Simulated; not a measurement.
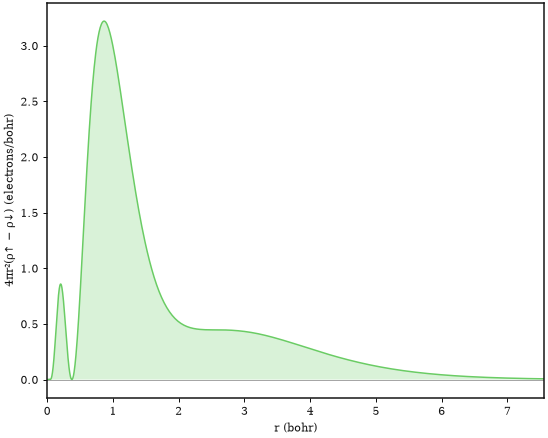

System: the einsteinium ion Es⁺, configuration [Rn] 5f11 7s1 (high spin). All numbers are computed, not measured: scalar-relativistic Kohn-Sham, PBE, spin-polarised, spherical densities, finite nucleus (the in-house radial solver).

The plot shows the radial spin density.

**Read the plot.**

The curve integrates to 4 unpaired electrons, held by 5f (+3) and 7s (+1). Its largest value, 3.22 electrons/bohr, lies near r = 0.86 bohr. Regions of the opposite sign are negligible.

Timing: the run behind this needed 0.42 s on one thread (processor not recorded).
